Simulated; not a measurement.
# Simulated scanning tunnelling microscopy of Ni(210)

Constant-current images of Ni(210), simulated with PBE-D3(BJ), 18 × 16 k-points in the plane, at a sample bias of −1.5 V and +1.5 V. Heights count from the topmost atom.

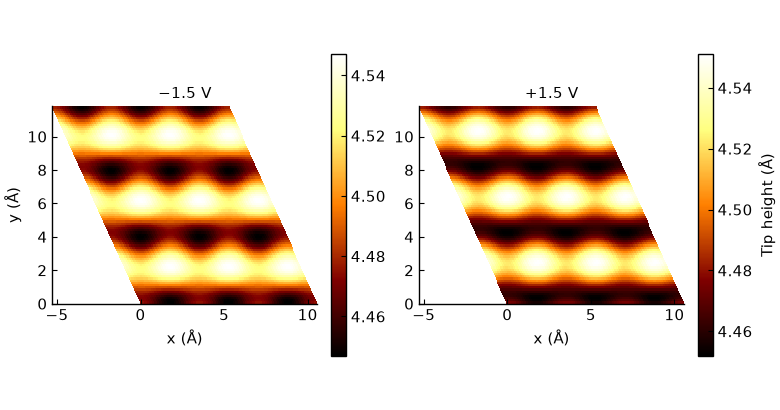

At −1.5 V, where electrons tunnel out of filled states of the sample, the tip stands highest over a Ni atom of the outermost layer, and its height varies by 0.10 Å. At +1.5 V, where electrons tunnel into empty states of the sample, the tip stands highest over a Ni atom of the outermost layer, and its height varies by 0.10 Å. Both polarities show the maximum at the same kind of site. The images rest on the density of states at the tip's centre (Tersoff–Hamann), without a real tip's shape or forces.

Measured cost: 20 min on 4 threads of Arm Neoverse V2, shared host (SCF and DOS, PBE-D3(BJ), spin-polarised, Ni, 12 atoms, k-mesh 18×16×1, cutoff 420 eV).
